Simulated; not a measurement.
## Geometry relaxation of TlV (part 1 of 2)

System: TlV (P6₃/mmc, 4 atoms in the cell).
Method: DFT PBE, scalar-relativistic, plane waves, PAW, spin-polarised.

The structure was made by swapping elements on the sites of another compound; it need not be a known phase. It belongs to a series of runs on one base structure; here: nickel arsenide type (P6_3/mmc, No. 194). Figures and captions count atoms from 1; the log counts them from 0 in places.

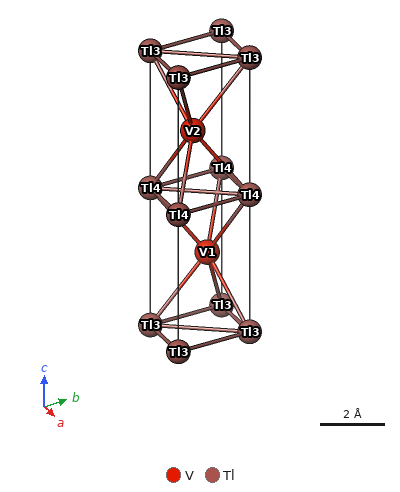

Fig. 1: The structure as given in the input (ball-and-stick view of the cell of the calculation, seen slightly off an axis; atoms are numbered from 1 in the order of the input). Near neighbours in the crystal (not all of them lie inside the picture): V has 6 Tl at 2.93 Å and 6 V at 3.24 Å; Tl has 6 Tl at 3.24 Å and 6 V at 2.93 Å.

**The input**
```yaml
crystal:
  lattice:
    - [3.2437200791, 0.0, 0.0]
    - [-1.6218600395, 2.8091439912, 0.0]
    - [0.0, 0.0, 9.0387912651]
  atoms:
    - { symbol: V, position: [0.3333333333, 0.6666666667, 0.25], spin: 2.38 }
    - { symbol: V, position: [0.6666666667, 0.3333333333, 0.75], spin: 2.38 }
    - { symbol: Tl, position: [0.0, 0.0, 0.0] }
    - { symbol: Tl, position: [0.0, 0.0, 0.5] }
basis:
  ecutwfc: 420
kpoints:
  mp_grid: { grid: [18, 18, 6] }
hamiltonian:
  xc: pbe
scf:
  occupations: { method: gaussian, width: 0.1 }
output:
  forces: true
  stress: true
  eigenvalues: true
  populations: true
  write_density: true
  write_potential: true
  elf: true
  volumetric_format: npy
magnetization:
  spin_polarized: true
relax:
  adjacent_minimum: "off"
  f_tol: 0.01
  max_steps: 80
  cell: { stress_tol: 0.05 }
```

Machine: 1 thread of Intel Xeon (Sapphire Rapids), 176 GiB of memory available, shared host.

Run as:
```bash
dft run input.yaml --threads 1 --pin off --max-ram 2560MiB --backend cpu --events-out ev --progress --plain --runs-dir out
```

**Output**
```
Engine: dft, x86_64-unknown-linux-gnu
Pseudopotentials: kind: paw
Pseudopotential: V, paw, valence charge 13, recommended cutoff 420 eV (normal), V.paw
Pseudopotential: Tl, paw, valence charge 13, recommended cutoff 420 eV (normal), Tl.paw
Functional definition: PBE
  parameter kappa = 0.804
  parameter beta = 0.06672455060314922
  exchange = pbe_x(kappa = kappa, mu = beta*pi^2/3)
  correlation = pbe_c(beta = beta)
Crystal: 4 atoms, lattice volume = 82.362 Å³
Basis set: ecut = 420 eV, 1639 PW (Γ), exchange–correlation on 48×48×128 points (8 copies of the dense FFT grid, shifted against one another)
Bands: 35, of which v1, the nominal top of the filled ones, is band 26 counted from 1 (25 counted from 0)
Symmetry: 24 space group operations
Space group: P63/mmc (ITA 194), of the structure as read, at distance tolerance 4.4e-5 Å
Magnetic group: BNS 194.263 (UNI 1493), of the structure as read, at distance tolerance 4.4e-5 Å
k-points: 148 of 1944
Non-local potential: V, projectors of the file, l = 0: 3, l = 1: 2, l = 2: 3, l = 3: 1
Non-local potential: Tl, projectors of the file, l = 0: 2, l = 1: 2, l = 2: 2, l = 3: 1
PAW form: soft (Blöchl's): semilocal exchange-correlation on the pseudo side does not see the compensation charge
PAW one-centre angular grid: V, 590 points (default); XC on 64 Gauss nodes
PAW one-centre angular grid: Tl, 590 points (default); XC on 64 Gauss nodes
Initial density: superposition of atomic densities (chi_scale 0.1, normalization cell)
Starting moments: Σ|m| = 4.76 μB on 2 of 4 sites
Initial wavefunctions: pseudopotential atomic-orbital guess
Functional: x = pbe(κ = 0.804, μ = 0.2195149727645171), c = pbe(β = 0.06672455060314922)
iter 1 solved again at ethr=2.74e-3 eV; its pass at ethr=3.10e-3 eV (dr2=1.43e0 eV) is discarded
SCF iter   1: F=—  HF=-28709.956216 eV  |F-HF|=—  |Δ(HF+E_count)|=         —  Δρ=1.98e-2 (↑1.98e-2 ↓1.84e-2)  dr2=1.43e0  dr2_m=1.05e-1  M=4.312 μB ∫|m|=4.507 μB  β_m=0.30  ethr=2.74e-3  ⟨swp⟩=1.0  Hψ=48398  notcnv=0
Mixer restart at iter 1: flushing history
preconditioner: auto → Kerker (q_TF=auto, 2.527 Å⁻¹)  [metal: Δε(μ)=0.001 eV  Ē_g=9.492 eV  σ=0.100 eV  W_gap=0.01  n_scr=24 (ndim 8)  ℏωp=24.5 eV  f_vac=0.000  D(μ)=5.04/eV (n_scr^D=50)]
spin=Collinear: Kerker preconditioning applied to the charge; magnetization (m = ρ↑ − ρ↓) channel mixes plain (no charge-response kernel on spin).
SCF iter   2: F=—  HF=-28710.035822 eV  |F-HF|=—  |Δ(HF+E_count)|=   7.96e-2  Δρ=1.41e-2 (↑1.34e-2 ↓1.41e-2)  dr2=9.31e-1  dr2_m=4.78e-2  M=4.345 μB ∫|m|=4.550 μB  β_m=0.65  ethr=2.74e-3  ⟨swp⟩=1.0  Hψ=10360  notcnv=0
SCF iter   3: F=—  HF=-28710.295040 eV  |F-HF|=—  |Δ(HF+E_count)|=   2.59e-1  Δρ=4.73e-3 (↑4.73e-3 ↓3.67e-3)  dr2=1.25e-1  dr2_m=1.93e-3  M=4.422 μB ∫|m|=4.656 μB  β_m=0.74  ethr=1.79e-3  ⟨swp⟩=2.5  Hψ=18938  notcnv=0  defer=68
SCF iter   4: F=—  HF=-28710.249725 eV  |F-HF|=—  |Δ(HF+E_count)|=         —  Δρ=3.60e-3 (↑3.60e-3 ↓3.18e-3)  dr2=9.28e-3  dr2_m=7.65e-3  M=4.591 μB ∫|m|=4.842 μB  β_m=0.74  ethr=2.41e-4  ⟨swp⟩=2.1  Hψ=16536  notcnv=0  defer=425
SCF iter   5: F=—  HF=-28710.254813 eV  |F-HF|=—  |Δ(HF+E_count)|=   5.09e-3  Δρ=1.25e-3 (↑1.25e-3 ↓1.09e-3)  dr2=4.01e-3  dr2_m=1.21e-4  M=4.551 μB ∫|m|=4.808 μB  β_m=0.83  ethr=1.78e-5  ⟨swp⟩=1.9  Hψ=11232  notcnv=0  defer=425
SCF iter   6: F=—  HF=-28710.258243 eV  |F-HF|=—  |Δ(HF+E_count)|=   3.43e-3  Δρ=7.08e-4 (↑3.20e-4 ↓7.08e-4)  dr2=7.25e-4  dr2_m=7.39e-5  M=4.559 μB ∫|m|=4.819 μB  β_m=0.91  ethr=7.70e-6  ⟨swp⟩=2.0  Hψ=12144  notcnv=0  defer=425
SCF iter   7: F=—  HF=-28710.258648 eV  |F-HF|=—  |Δ(HF+E_count)|=   4.05e-4  Δρ=7.44e-4 (↑7.44e-4 ↓4.75e-4)  dr2=1.37e-4  dr2_m=2.64e-4  M=4.583 μB ∫|m|=4.846 μB  β_m=0.96  ethr=1.39e-6  ⟨swp⟩=2.5  Hψ=17859  notcnv=0  defer=425
SCF iter   8: F=—  HF=-28710.258663 eV  |F-HF|=—  |Δ(HF+E_count)|=   1.46e-5  Δρ=4.45e-4 (↑4.45e-4 ↓1.09e-4)  dr2=1.56e-4  dr2_m=4.87e-5  M=4.602 μB ∫|m|=4.868 μB  β_m=0.98  ethr=2.63e-7  ⟨swp⟩=2.0  Hψ=12606  notcnv=0  defer=425
SCF iter   9: F=—  HF=-28710.258658 eV  |F-HF|=—  |Δ(HF+E_count)|=   5.12e-6  Δρ=4.96e-5 (↑4.96e-5 ↓3.47e-5)  dr2=2.49e-6  dr2_m=9.33e-7  M=4.602 μB ∫|m|=4.868 μB  β_m=0.99  ethr=2.63e-7  ⟨swp⟩=2.3  Hψ=16021  notcnv=0  defer=425
SCF iter  10: F=—  HF=-28710.258662 eV  |F-HF|=—  |Δ(HF+E_count)|=   3.98e-6  Δρ=2.66e-5 (↑2.66e-5 ↓1.54e-5)  dr2=3.80e-7  dr2_m=2.79e-7  M=4.604 μB ∫|m|=4.870 μB  β_m=0.91  ethr=4.78e-9  ⟨swp⟩=2.7  Hψ=18215  notcnv=0  defer=425
SCF iter  11: F=—  HF=-28710.258662 eV  |F-HF|=—  |Δ(HF+E_count)|=   2.82e-9  Δρ=7.08e-6 (↑7.08e-6 ↓3.04e-6)  dr2=4.25e-8  dr2_m=1.51e-8  M=4.604 μB ∫|m|=4.870 μB  β_m=0.95  ethr=7.31e-10  ⟨swp⟩=2.0  Hψ=17495  notcnv=0  defer=425
SCF iter  12: F=-28710.258662 eV  HF=-28710.258662 eV  |F-HF|=4.88e-9  |Δ(HF+E_count)|=   1.03e-8  Δρ=2.18e-6 (↑2.18e-6 ↓8.71e-7)  dr2=7.90e-9  dr2_m=1.01e-9  M=4.604 μB ∫|m|=4.870 μB  ethr=8.17e-11  ⟨swp⟩=8.1  Hψ=54821  notcnv=0
SCF 1 converged in 12 iterations: F = -28710.258662 eV  dr2 = 7.90e-9
  greatest PAW one-centre occupation: 0.999 electrons in one spin orbital (limit 2), on the V atom at site 1 (counted from 0), in its partial waves of l = 0
relax step   1: F+E_penalty+E_count = -28710.25866178 eV  Δ(F+E_penalty+E_count) = +0.000e0 eV  max|allowed force component| = 4.510e-17 eV/Å  Δτ_max = 0.0000 Å  P = -0.627 GPa  Ω = 82.362 Å³  (12 SCF iters, dr2 threshold 1.00e-7 eV, accepted)
Crystal: 4 atoms, lattice volume = 81.116 Å³
Basis set: ecut = 420 eV, 1603 PW (Γ), exchange–correlation on 48×48×128 points (8 copies of the dense FFT grid, shifted against one another)
Initial density: handed on by an earlier stage of this run
Starting moments: Σ|m| = 4.76 μB on 2 of 4 sites; this step starts from the density that it was given
Initial wavefunctions: those handed on with the density
iter 1 solved again at ethr=6.21e-6 eV; its pass at ethr=3.10e-3 eV (dr2=3.23e-3 eV) is discarded
SCF iter   1: F=—  HF=-28710.263365 eV  |F-HF|=—  |Δ(HF+E_count)|=         —  Δρ=4.25e-3 (↑4.25e-3 ↓3.18e-3)  dr2=3.21e-3  dr2_m=9.90e-3  M=4.432 μB ∫|m|=4.693 μB  β_m=0.65  ethr=6.21e-6  ⟨swp⟩=1.0  Hψ=46226  notcnv=0
preconditioner: auto → Kerker (q_TF=auto, 2.307 Å⁻¹)  [metal: Δε(μ)=0.006 eV  Ē_g=9.953 eV  σ=0.100 eV  W_gap=0.03  n_scr=12 (ndim 8)  ℏωp=24.7 eV  f_vac=0.000  D(μ)=5.52/eV (n_scr^D=52)]
spin=Collinear: Kerker preconditioning applied to the charge; magnetization (m = ρ↑ − ρ↓) channel mixes plain (no charge-response kernel on spin).
SCF iter   2: F=—  HF=-28710.261050 eV  |F-HF|=—  |Δ(HF+E_count)|=   2.31e-3  Δρ=1.51e-3 (↑1.47e-3 ↓1.51e-3)  dr2=8.58e-4  dr2_m=1.55e-3  M=4.419 μB ∫|m|=4.678 μB  β_m=0.65  ethr=6.17e-6  ⟨swp⟩=2.9  Hψ=18014  notcnv=0
SCF iter   3: F=—  HF=-28710.260941 eV  |F-HF|=—  |Δ(HF+E_count)|=   1.09e-4  Δρ=4.56e-4 (↑4.56e-4 ↓4.16e-4)  dr2=2.62e-4  dr2_m=1.17e-4  M=4.399 μB ∫|m|=4.654 μB  β_m=0.73  ethr=1.65e-6  ⟨swp⟩=2.0  Hψ=12385  notcnv=0
SCF iter   4: F=—  HF=-28710.260886 eV  |F-HF|=—  |Δ(HF+E_count)|=   5.45e-5  Δρ=1.15e-4 (↑1.15e-4 ↓8.16e-5)  dr2=5.61e-5  dr2_m=3.23e-6  M=4.393 μB ∫|m|=4.647 μB  β_m=0.86  ethr=5.04e-7  ⟨swp⟩=2.0  Hψ=12613  notcnv=0
SCF iter   5: F=—  HF=-28710.260868 eV  |F-HF|=—  |Δ(HF+E_count)|=   1.88e-5  Δρ=7.29e-5 (↑7.29e-5 ↓2.01e-5)  dr2=4.88e-6  dr2_m=8.10e-7  M=4.389 μB ∫|m|=4.643 μB  β_m=0.85  ethr=1.08e-7  ⟨swp⟩=2.0  Hψ=12698  notcnv=0
SCF iter   6: F=—  HF=-28710.260877 eV  |F-HF|=—  |Δ(HF+E_count)|=   9.07e-6  Δρ=6.50e-5 (↑6.50e-5 ↓1.67e-5)  dr2=3.01e-6  dr2_m=1.10e-6  M=4.388 μB ∫|m|=4.642 μB  β_m=0.92  ethr=9.39e-9  ⟨swp⟩=2.9  Hψ=18649  notcnv=0
SCF iter   7: F=—  HF=-28710.260881 eV  |F-HF|=—  |Δ(HF+E_count)|=   4.31e-6  Δρ=3.41e-5 (↑3.41e-5 ↓1.52e-5)  dr2=7.01e-7  dr2_m=4.04e-7  M=4.387 μB ∫|m|=4.640 μB  β_m=0.96  ethr=5.78e-9  ⟨swp⟩=2.1  Hψ=17389  notcnv=0
SCF iter   8: F=—  HF=-28710.260882 eV  |F-HF|=—  |Δ(HF+E_count)|=   9.35e-7  Δρ=1.12e-5 (↑1.12e-5 ↓5.41e-6)  dr2=5.87e-8  dr2_m=4.54e-8  M=4.385 μB ∫|m|=4.638 μB  β_m=0.98  ethr=1.35e-9  ⟨swp⟩=2.0  Hψ=17694  notcnv=0
SCF iter   9: F=-28710.260882 eV  HF=-28710.260882 eV  |F-HF|=1.62e-8  |Δ(HF+E_count)|=   7.72e-8  Δρ=3.24e-6 (↑3.24e-6 ↓9.86e-7)  dr2=1.92e-8  dr2_m=1.62e-9  M=4.384 μB ∫|m|=4.638 μB  ethr=1.13e-10  ⟨swp⟩=5.0  Hψ=52671  notcnv=0
the search or the solves at the SCF's close seem to have found levels that the self-consistency loop had missed (the run counts 1). By its estimate they hold under 1e-12 electrons; where the run keeps them, the occupations were computed again with them
SCF 2 converged in 9 iterations: F = -28710.260882 eV  dr2 = 1.92e-8
relax step   2: F+E_penalty+E_count = -28710.26088192 eV  Δ(F+E_penalty+E_count) = -2.220e-3 eV  max|allowed force component| = 5.551e-17 eV/Å  Δτ_max = 0.0000 Å  P = +0.178 GPa  Ω = 81.116 Å³  energy of the carried Pulay correction = +4.239e-4 eV  (9 SCF iters, dr2 threshold 4.00e-7 eV, accepted)
Crystal: 4 atoms, lattice volume = 81.252 Å³
iter 1 solved again at ethr=1.03e-7 eV; its pass at ethr=3.10e-3 eV (dr2=5.38e-5 eV) is discarded
SCF iter   1: F=—  HF=-28710.261143 eV  |F-HF|=—  |Δ(HF+E_count)|=         —  Δρ=1.96e-4 (↑1.96e-4 ↓1.61e-4)  dr2=3.40e-5  dr2_m=1.58e-5  M=4.387 μB ∫|m|=4.642 μB  β_m=0.65  ethr=1.03e-7  ⟨swp⟩=2.9  Hψ=47882  notcnv=0
preconditioner: auto → Kerker (q_TF=auto, 2.306 Å⁻¹)  [metal: Δε(μ)=0.002 eV  Ē_g=9.950 eV  σ=0.100 eV  W_gap=0.01  n_scr=12 (ndim 8)  ℏωp=24.7 eV  f_vac=0.000  D(μ)=5.53/eV (n_scr^D=52)]
spin=Collinear: Kerker preconditioning applied to the charge; magnetization (m = ρ↑ − ρ↓) channel mixes plain (no charge-response kernel on spin).
SCF iter   2: F=—  HF=-28710.261153 eV  |F-HF|=—  |Δ(HF+E_count)|=   9.73e-6  Δρ=7.38e-5 (↑7.38e-5 ↓6.15e-5)  dr2=1.20e-5  dr2_m=1.10e-6  M=4.384 μB ∫|m|=4.640 μB  β_m=0.55  ethr=6.53e-8  ⟨swp⟩=2.1  Hψ=15859  notcnv=0
SCF iter   3: F=—  HF=-28710.261165 eV  |F-HF|=—  |Δ(HF+E_count)|=   1.23e-5  Δρ=5.82e-5 (↑5.82e-5 ↓3.58e-5)  dr2=6.75e-6  dr2_m=7.28e-7  M=4.383 μB ∫|m|=4.639 μB  β_m=0.77  ethr=2.30e-8  ⟨swp⟩=2.0  Hψ=11962  notcnv=0
SCF iter   4: F=—  HF=-28710.261174 eV  |F-HF|=—  |Δ(HF+E_count)|=   8.65e-6  Δρ=5.41e-5 (↑5.41e-5 ↓2.42e-5)  dr2=2.15e-6  dr2_m=1.03e-6  M=4.380 μB ∫|m|=4.635 μB  β_m=0.89  ethr=1.30e-8  ⟨swp⟩=2.6  Hψ=16206  notcnv=0
SCF iter   5: F=—  HF=-28710.261174 eV  |F-HF|=—  |Δ(HF+E_count)|=   4.94e-7  Δρ=1.26e-5 (↑1.26e-5 ↓9.27e-6)  dr2=4.25e-7  dr2_m=1.47e-8  M=4.377 μB ∫|m|=4.633 μB  β_m=0.93  ethr=4.13e-9  ⟨swp⟩=2.0  Hψ=18314  notcnv=0
SCF iter   6: F=—  HF=-28710.261174 eV  |F-HF|=—  |Δ(HF+E_count)|=   5.76e-7  Δρ=5.22e-6 (↑2.54e-6 ↓5.22e-6)  dr2=8.70e-8  dr2_m=3.67e-9  M=4.378 μB ∫|m|=4.633 μB  β_m=0.96  ethr=8.17e-10  ⟨swp⟩=2.0  Hψ=17483  notcnv=0
SCF iter   7: F=-28710.261174 eV  HF=-28710.261174 eV  |F-HF|=2.76e-8  |Δ(HF+E_count)|=   5.12e-8  Δρ=6.16e-6 (↑6.16e-6 ↓1.28e-6)  dr2=3.36e-8  dr2_m=6.65e-9  M=4.378 μB ∫|m|=4.633 μB  ethr=1.67e-10  ⟨swp⟩=4.8  Hψ=53652  notcnv=0
SCF 3 converged in 7 iterations: F = -28710.261174 eV  dr2 = 3.36e-8
relax step   3: F+E_penalty+E_count = -28710.26117417 eV  Δ(F+E_penalty+E_count) = -2.923e-4 eV  max|allowed force component| = 3.238e-17 eV/Å  Δτ_max = 0.0000 Å  P = -0.007 GPa  Ω = 81.252 Å³  energy of the carried Pulay correction = +3.783e-4 eV  (7 SCF iters, dr2 threshold 4.00e-7 eV, accepted)
Initial wavefunctions: pseudopotential atomic-orbital guess (no wavefunctions were taken with the density)
iter 1 solved again at ethr=2.18e-8 eV; its pass at ethr=3.10e-3 eV (dr2=1.13e-5 eV) is discarded
SCF iter   1: F=—  HF=-28710.260791 eV  |F-HF|=—  |Δ(HF+E_count)|=         —  Δρ=1.43e-5 (↑1.36e-5 ↓1.43e-5)  dr2=1.04e-7  dr2_m=2.15e-8  M=4.378 μB ∫|m|=4.633 μB  β_m=0.65  ethr=2.18e-8  ⟨swp⟩=3.3  Hψ=64817  notcnv=0
preconditioner: auto → Kerker (q_TF=auto, 2.306 Å⁻¹)  [metal: Δε(μ)=0.004 eV  Ē_g=9.946 eV  σ=0.100 eV  W_gap=0.02  n_scr=12 (ndim 8)  ℏωp=24.7 eV  f_vac=0.000  D(μ)=5.51/eV (n_scr^D=52)]
spin=Collinear: Kerker preconditioning applied to the charge; magnetization (m = ρ↑ − ρ↓) channel mixes plain (no charge-response kernel on spin).
SCF iter   2: F=—  HF=-28710.260792 eV  |F-HF|=—  |Δ(HF+E_count)|=   4.64e-7  Δρ=6.00e-6 (↑6.00e-6 ↓5.49e-6)  dr2=2.03e-8  dr2_m=5.53e-9  M=4.378 μB ∫|m|=4.633 μB  β_m=0.65  ethr=2.01e-10  ⟨swp⟩=2.1  Hψ=15647  notcnv=0
SCF iter   3: F=—  HF=-28710.260792 eV  |F-HF|=—  |Δ(HF+E_count)|=   1.47e-8  Δρ=8.82e-7 (↑8.82e-7 ↓7.63e-7)  dr2=1.14e-9  dr2_m=9.87e-11  M=4.378 μB ∫|m|=4.633 μB  β_m=0.67  ethr=3.90e-11  ⟨swp⟩=2.6  Hψ=15137  notcnv=0
SCF iter   4: F=—  HF=-28710.260792 eV  |F-HF|=—  |Δ(HF+E_count)|=   1.50e-9  Δρ=4.04e-7 (↑3.49e-7 ↓4.04e-7)  dr2=4.41e-10  dr2_m=2.38e-11  M=4.378 μB ∫|m|=4.633 μB  β_m=0.83  ethr=2.20e-12  ⟨swp⟩=2.0  Hψ=17552  notcnv=0
SCF iter   5: F=—  HF=-28710.260792 eV  |F-HF|=—  |Δ(HF+E_count)|=  8.84e-10  Δρ=4.93e-7 (↑4.93e-7 ↓1.57e-7)  dr2=3.88e-10  dr2_m=5.68e-11  M=4.378 μB ∫|m|=4.633 μB  β_m=0.92  ethr=1.00e-12  ⟨swp⟩=2.0  Hψ=12630  notcnv=0
SCF iter   6: F=—  HF=-28710.260792 eV  |F-HF|=—  |Δ(HF+E_count)|=  1.02e-10  Δρ=1.30e-7 (↑1.30e-7 ↓1.23e-7)  dr2=2.89e-11  dr2_m=1.77e-12  M=4.378 μB ∫|m|=4.633 μB  β_m=0.96  ethr=1.00e-12  ⟨swp⟩=2.1  Hψ=17659  notcnv=0
SCF iter   7: F=-28710.260792 eV  HF=-28710.260792 eV  |F-HF|=1.09e-11  |Δ(HF+E_count)|=  6.18e-11  Δρ=7.73e-8 (↑7.73e-8 ↓3.54e-8)  dr2=1.50e-11  dr2_m=4.81e-13  M=4.378 μB ∫|m|=4.633 μB  ethr=1.00e-12  ⟨swp⟩=3.9  Hψ=38412  notcnv=0
SCF 4 converged in 7 iterations: F = -28710.260792 eV  dr2 = 1.50e-11
relax step   4: F+E_penalty+E_count = -28710.26079175 eV  Δ(F+E_penalty+E_count) = +3.824e-4 eV  max|allowed force component| = 4.279e-17 eV/Å  Δτ_max = 0.0000 Å  P = -0.007 GPa  Ω = 81.252 Å³  stress off target by 3.56e-2 GPa  SCF on the basis re-selected at this cell (its energy is not comparable with the rows above)  (7 SCF iters)
```

Run time: the PBE cell relaxation behind this (4 atoms in its input) took 2.7 min (wall time) on one thread of Intel Xeon Platinum 8488C (Sapphire Rapids). The machine was shared, so the time is rough. The program was a development build.
